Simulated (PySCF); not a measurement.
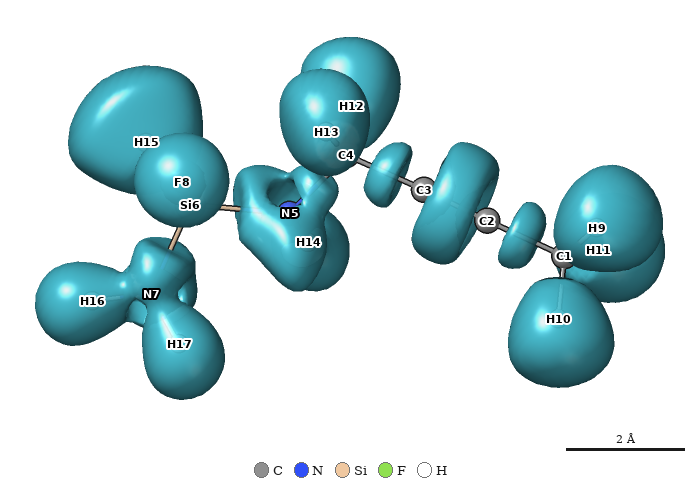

The picture shows: C4H9FN2Si. Isosurface of the ELF at 0.75 (cyan), seen at a tilt. Core shells and regions of very low density are left out.

Geometry: GFN2-xTB.

Theory: CAM-B3LYP/def2-SVPD, SCF density, gas phase (PySCF).

| atom | x (Å) | y (Å) | z (Å) |
| --- | --- | --- | --- |
| C | 1.7917 | -3.4076 | -0.1429 |
| C | 1.4391 | -2.0068 | -0.2315 |
| C | 1.1768 | -0.8394 | -0.3045 |
| C | 0.7964 | 0.5594 | -0.4013 |
| N | -0.5798 | 0.7585 | 0.0139 |
| Si | -1.1799 | 2.2513 | 0.5862 |
| N | -2.7480 | 1.9180 | 1.1894 |
| F | -0.0885 | 2.7251 | 1.6870 |
| H | 2.8456 | -3.5101 | 0.1152 |
| H | 1.1917 | -3.8932 | 0.6264 |
| H | 1.6125 | -3.9019 | -1.0978 |
| H | 0.9607 | 0.8979 | -1.4374 |
| H | 1.4348 | 1.1556 | 0.2558 |
| H | -1.2137 | 0.1489 | -0.4792 |
| H | -1.2648 | 3.4015 | -0.3022 |
| H | -3.2810 | 2.6768 | 1.5768 |
| H | -2.9008 | 1.0780 | 1.7227 |

Where are the electrons localised?

At this value the surface marks out three regions between bonded C–C atoms (shared pairs), six regions around hydrogen nuclei, one region wrapped around F (its lone pairs, merged into a ring or cap) and two joined regions spread over several atoms (H, N), in which their bonds and any lone pairs are merged.

Values along some short contacts:
C–C (1.20 Å): the ELF peaks at about 0.85 between the atoms; a multiple bond. C–N (1.45 Å): the ELF peaks at about 0.95 between the atoms (localised, covalent bonding).

Run time: the TDDFT CAM-B3LYP/def2-SVPD run behind this (17 atoms in its input) needed 60 s of wall time on one thread of Arm Neoverse V2, with a peak memory of 1 GiB. The host was shared, so the time is rough.
